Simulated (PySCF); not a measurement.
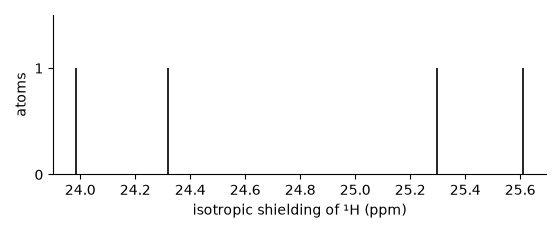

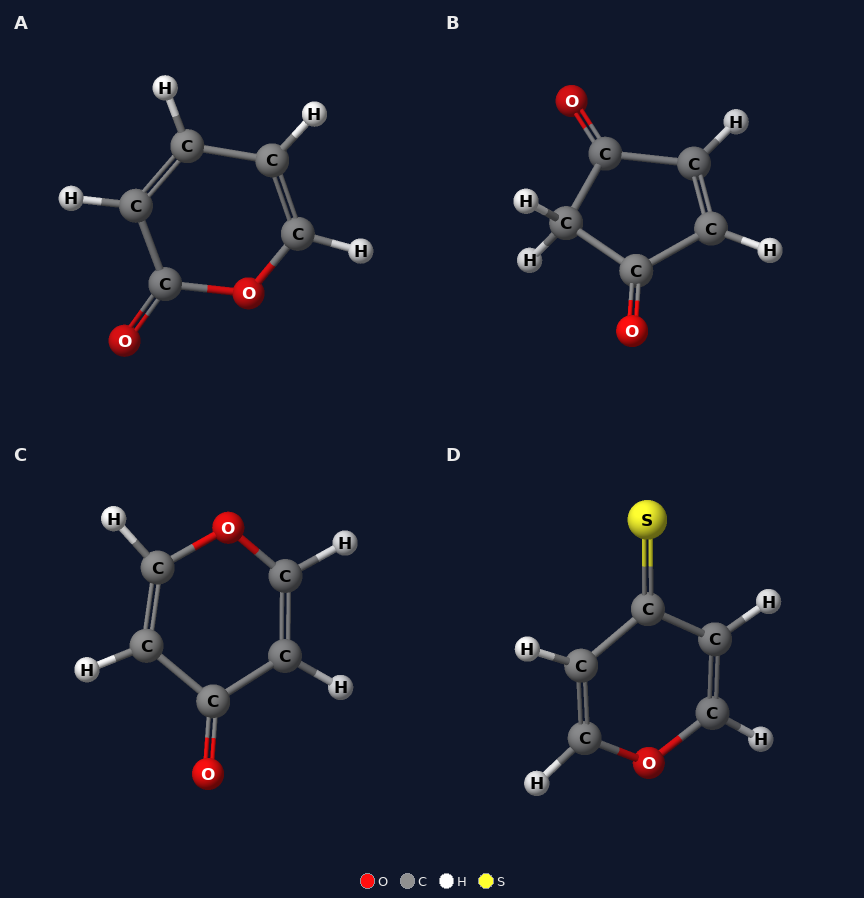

The sticks are computed shieldings of one of the molecules, for one fixed geometry (GFN2-xTB) with near-equal lines merged to their mean. Low shielding means a high chemical shift. Method: GIAO PBE0/pcSseg-1 NMR shielding, non-relativistic, gas phase (PySCF 2.14.0).

Question: Match the spectrum to a structure.

Answer: A, `O=c1cccco1`. Its 4 H atoms give lines at 23.98, 24.32, 25.30, 25.61 ppm.

Timing: 4 timed runs behind this (PBE0/pcSseg-1 NMR shielding; inputs of 11 atoms) took 9.2 to 19 s of wall time each, on one thread (processor not recorded).
